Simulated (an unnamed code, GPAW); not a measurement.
# Polarising 1T-NiTe2 monolayer with a field along the normal

The dipole of the cell at several fields, atoms fixed. What does the strongest field give, and what length does the slope stand for?

How it was computed: GPAW 26.7.0, plane waves (400 eV), PAW setups, PBE, 9×9 mesh, a dipole layer in the vacuum; geometry relaxed without an applied field with the unnamed code. The cell's area is 12.24 Å², and e/ε0 = 180.95 V Å.

What came out, but for one run:

```tsv
field (V/Å)	dipole (e Å)
−0.2	−0.0766
−0.1	−0.0383
−0.05	−0.0191
0.05	0.0191
0.1	0.0383
0.2	0.0766
0.3	?
```

Q: What is the dipole at 0.3 V/Å?

Worked answer. A line through the 6 points has the slope α = 0.383 e Å per V/Å and the intercept p₀ = 0.0000 e Å (r.m.s. residual 2.8e−05). At 0.3 V/Å it gives p = 0.0000 + 0.383 × 0.3 = 0.1149 e Å; the run gives 0.1150 e Å, so the response stays linear to 0.1 % of the induced part. Dividing by ε0 and the area: α/(ε0 A) = 0.383 × 180.95 / 12.24 = 5.66 Å, against 2.77 Å between the outer nuclei.

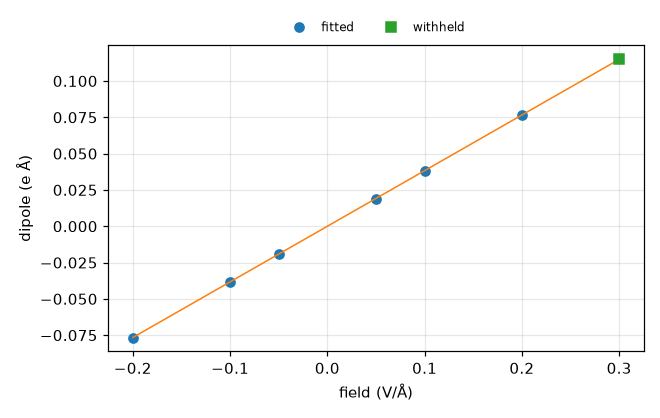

The line and the withheld run.

Caveats: This is the electronic response alone; ions that move would add to it in polar layers. No run was spin-polarised, so magnetic states weren't tested. Spin-orbit coupling is left out, which matters for the heavier atoms here.

Wall times in the study that this comes from, which may hold more runs than are used here (PBE, NiTe2, 3 atoms), on shared hosts:

| program | run | k-mesh | cutoff | hardware | runs | wall time |
| --- | --- | --- | --- | --- | --- | --- |
| unnamed code | cell relaxation | 9×9×1 | 420 eV | 4 threads of Intel Xeon Platinum 8375C at 2.90GHz (Ice Lake) | 1 | 20 s |

[Logs are printed without paths, hosts, clocks, repeated set-up lines and the standing remarks that a program may print on its own settings, such as how far it seeks lower states.]
